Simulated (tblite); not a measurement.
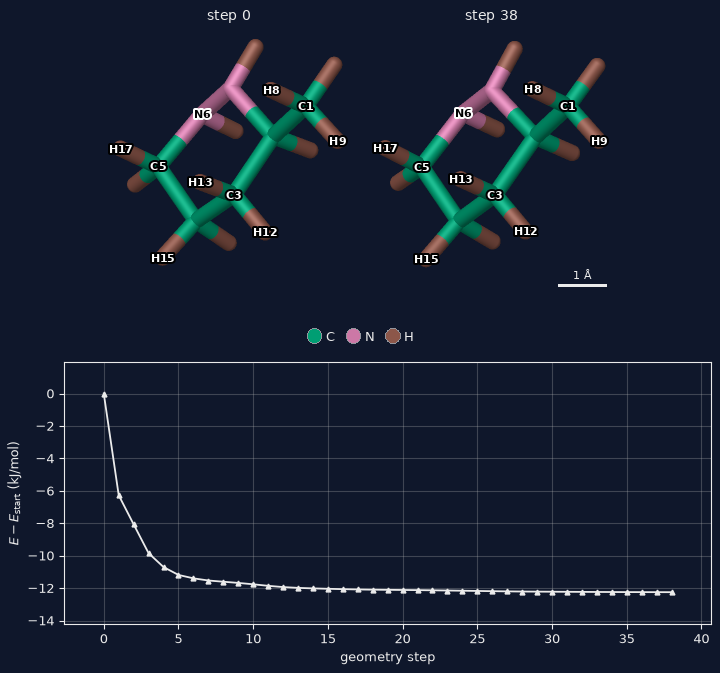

First and last geometry of a relaxation of C5H12N2, with the history of the run. Style: stick. Shown from a free direction.

Level of theory: GFN2-xTB geometry optimisation, gas phase in tblite. 

> Read the history and describe the run.

It converged. After 38 geometry steps the energy has fallen by 12.3 kJ/mol. The largest move after the best rigid fit is that of an H atom, 0.080 Å. Largest moves by element: H 0.080 Å, N 0.056 Å, C 0.024 Å. Near-neighbour distances that change, for instance: N–N 1.458 → 1.416 Å, C–H 1.088 → 1.111 Å, C–C 1.544 → 1.522 Å, C–N 1.475 → 1.459 Å. Bond angles that change, for instance: N–C–H 110.5° → 106.7°, C–N–N 110.0° → 113.2°, N–N–H 111.1° → 108.3°.

Cost: the GFN2-xTB geometry optimisation behind this (19 atoms in its input) took 0.24 s of wall time on one thread of Intel Xeon Platinum 8375C, with a peak memory of 0.18 GiB. The host was shared, so the time is rough.
